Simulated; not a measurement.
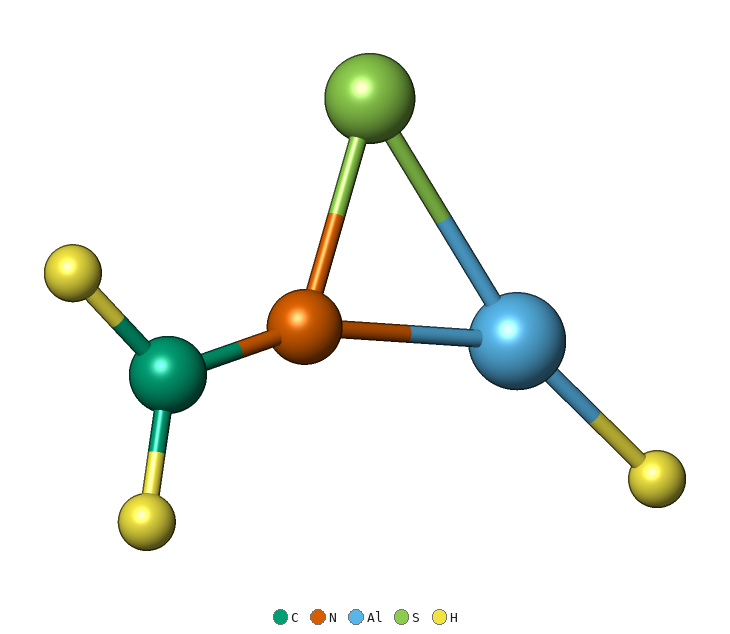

A ball-and-stick model of a molecule. Every bond is drawn as one stick, whatever its order.

Charge +1, singlet. The geometry was computed by an optimisation with PBE0-D4/def2-TZVP. No frequency run is at hand to confirm it as a minimum.

What is the molecular formula?

Answer. CH₃AlNS⁺, 7 atoms: 1 carbon, 3 hydrogen, 1 aluminium, 1 nitrogen and 1 sulfur.

Give the symmetry (Schoenflies symbol).

Answer. Cs.

How many bonds of each kind are drawn?

Answer. 2 C–H, 1 C–N, 1 Al–N, 1 Al–S, 1 Al–H, 1 N–S. Sticks follow a distance rule.

How many atoms are distinct by symmetry?

Answer. 7: 1 C, 1 N, 1 Al, 1 S, 1 H, 1 H, 1 H.

A run of the PBE0-D4/def2-TZVP calculation behind this (7 atoms in its input) took 30 s of wall time on 2 threads of Arm Neoverse V2. The host was shared, so the time is rough. The program was a development build.
